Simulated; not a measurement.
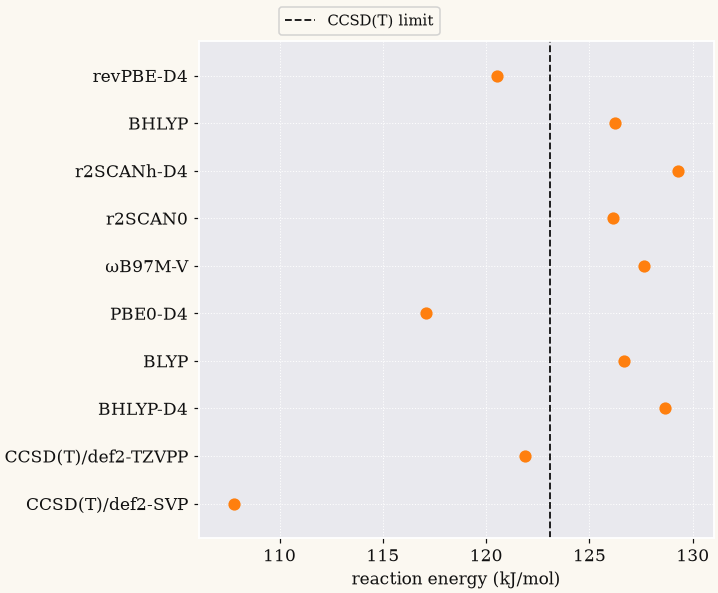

Electronic reaction energy of CH₃AlF₂Si (F[Si]1(F)[CH2][AlH]1) + H₂ ([H][H]) → CH₄AlFSi (F[SiH]1[CH2][AlH]1) + HF (F) (SMILES in brackets) at several levels (functionals in def2-TZVPP unless a basis is named), isolated molecules at PBE0-D4 triple-zeta geometries, minima by their frequencies, no zero-point or thermal terms. The line is frozen-core CCSD(T) at the basis limit (MP2 extrapolated from triple and quadruple zeta, plus CCSD(T) less MP2 in a smaller set). No dispersion term is added to BHLYP, r2SCAN0 and BLYP. The distance of CCSD(T)/def2-TZVPP and CCSD(T)/def2-SVP to the limit includes basis error.

Q: Which level comes closest to the line (CCSD(T) limit), and which misses most?

A: Closest CCSD(T)/def2-TZVPP (121.9 kJ/mol), against 123.1 kJ/mol; farthest CCSD(T)/def2-SVP (107.8 kJ/mol).

Q: What range do the values span, the line included?

A: From 107.8 kJ/mol (CCSD(T)/def2-SVP) to 129.3 kJ/mol (r2SCANh-D4).
